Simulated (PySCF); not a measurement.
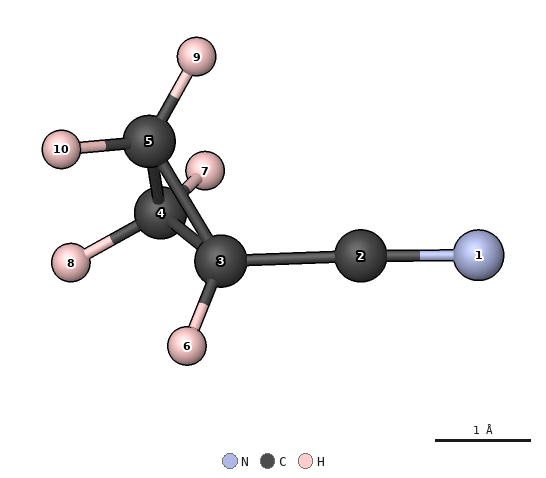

C4H5N, before the relaxation. The picture is a ball-and-stick view, seen from a free direction.

The start comes from MMFF94s. Its atoms were then displaced at random by about 0.03 Å.

The calculation used PBE0-D3(BJ)/def2-SVP geometry optimisation, gas phase (PySCF).

```xyz
10

N     2.8580   -0.4662   -0.0910
C     1.6716   -0.2539    0.1978
C     0.2556   -0.0623    0.5592
C    -0.6750   -0.6376   -0.2858
C    -0.5750    0.8220   -0.2788
H     0.1293   -0.0367    1.6490
H    -0.4703   -1.1838   -1.1783
H    -1.6043   -1.0293    0.2068
H    -0.1558    1.3287   -1.0738
H    -1.3095    1.4423    0.2993
```

What does the optimiser find from here?

Answer. The largest move after the best rigid fit is that of C4, 0.10 Å. Largest moves by element: C 0.10 Å, N 0.09 Å, H 0.07 Å. Near-neighbour distances that change, for instance: C3–C4 1.382 → 1.512 Å, N1–C2 1.239 → 1.159 Å, C5–H9 1.032 → 1.092 Å, C3–C5 1.475 → 1.511 Å. Bond angles that change, for instance: C3–C4–H7 126.6° → 117.1°, C4–C3–H6 122.6° → 117.3°, C5–C4–H8 113.7° → 118.9°. Over 7 geometry steps the energy falls by 84.2 kJ/mol. Cost: 15 s on 1 thread of AMD EPYC 9R45 96-Core Processor (shared host).

History of the run:

```
step  E − E(0), kJ/mol
   0              0.00
   1            -67.21
   2            -79.51
   3            -83.51
   4            -83.94
   5            -84.12
   6            -84.14
   7            -84.15
```

The structure at the end:

```xyz
10

N     2.8007   -0.4013   -0.0928
C     1.6930   -0.2523    0.2125
C     0.3153   -0.0662    0.5805
C    -0.7749   -0.6403   -0.2956
C    -0.5655    0.8336   -0.2552
H     0.1449   -0.0721    1.6613
H    -0.4609   -1.1833   -1.1898
H    -1.6401   -1.0655    0.2181
H    -0.1059    1.3152   -1.1213
H    -1.2818    1.4554    0.2867
```

The end point in the same view:

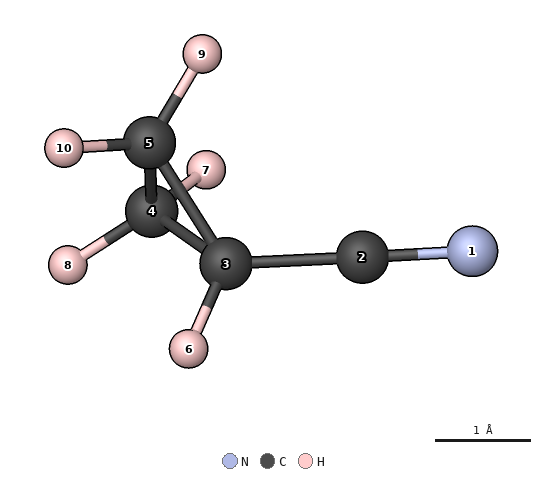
